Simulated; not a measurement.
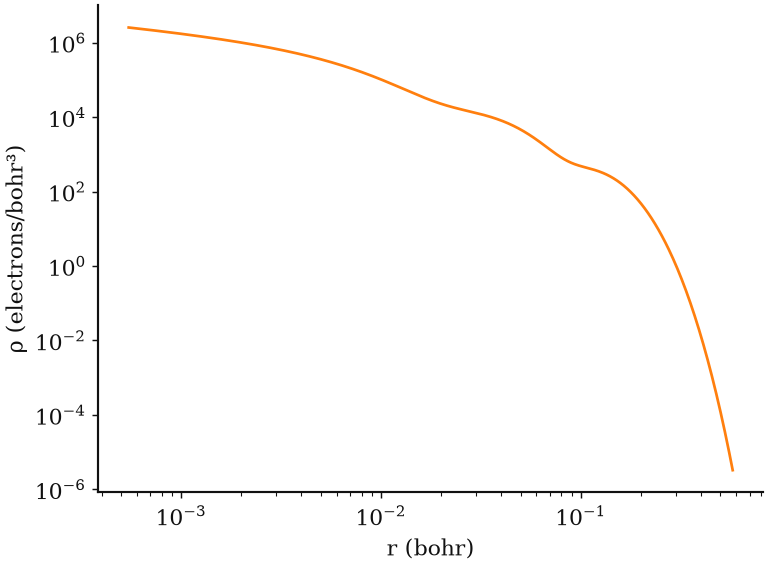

System: U⁷⁵⁺ (Z = 92, 17 electrons), configuration [Ne] 3s2 3p5. Computed with the in-house radial solver: scalar-relativistic Kohn-Sham, r2SCAN, spin-unpolarised, spherical densities, finite nucleus.

```
Z 92
configuration [Ne] 3s2 3p5 4s0 3d0 4p0
relativity scalar-relativistic
functional r2scan,r2scan
spin unpolarised
nucleus finite rms 5.8571 fm
c 137.035999084
```

The plot shows the electron density ρ(r) on a logarithmic scale.

Read the plot.

The density falls from 2.6×10⁶ electrons/bohr³ at the inner end (r = 0.00055 bohr) to 0.001 at r = 0.456 bohr, a common measure of the size of an atom or ion. The steps in the slope mark the shells; the radial density has its minima at 0.018 and 0.093 bohr.

Timing: the run behind this took 0.09 s of wall time on one thread (processor not recorded).
